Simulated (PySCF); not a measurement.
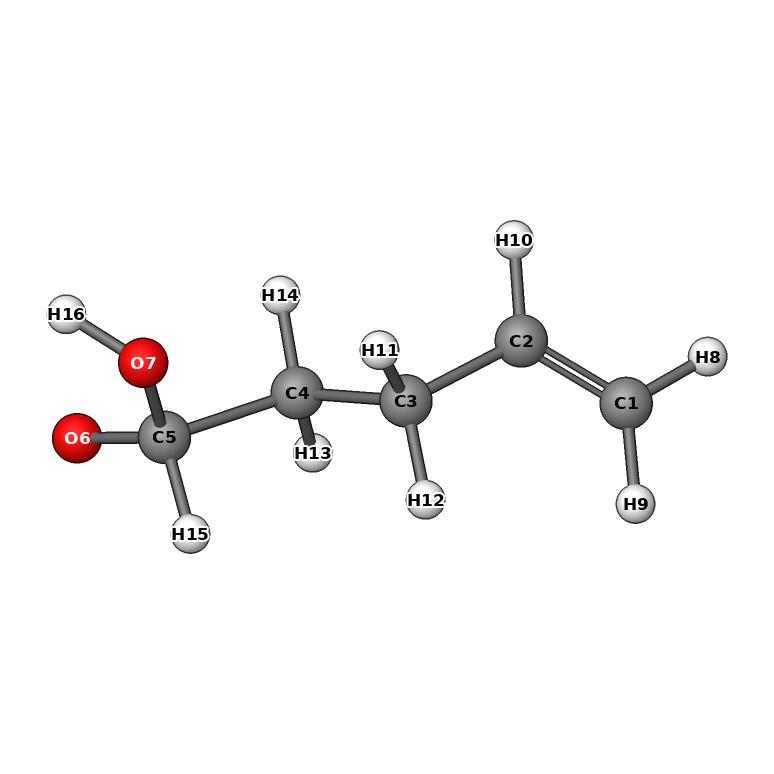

The questions are on Mulliken spin populations. Charge 0, doublet. The geometry was computed by an optimisation with GFN2-xTB. No frequency run is at hand to confirm it as a minimum. Properties computed with UKS B3LYP, pcH-1 on C H O, non-relativistic (PySCF 2.14.0).

Give the Mulliken spin populations atom by atom.

```json
{"atom": "C1", "value (e)": "0.03"}
{"atom": "C2", "value (e)": "−0.01"}
{"atom": "C3", "value (e)": "0.01"}
{"atom": "C4", "value (e)": "0.19"}
{"atom": "C5", "value (e)": "−0.06"}
{"atom": "O6", "value (e)": "0.68"}
{"atom": "O7", "value (e)": "0.03"}
{"atom": "H8", "value (e)": "0.00"}
{"atom": "H9", "value (e)": "0.00"}
{"atom": "H10", "value (e)": "0.00"}
{"atom": "H11", "value (e)": "0.00"}
{"atom": "H12", "value (e)": "0.00"}
{"atom": "H13", "value (e)": "−0.01"}
{"atom": "H14", "value (e)": "0.00"}
{"atom": "H15", "value (e)": "0.13"}
{"atom": "H16", "value (e)": "0.00"}
```

Mulliken values depend strongly on the basis set.

The PySCF run behind this (16 atoms in its input) took 50 s (wall time) on one thread of Arm Neoverse V2, with a peak memory of 0.96 GiB. The host was shared with other jobs.
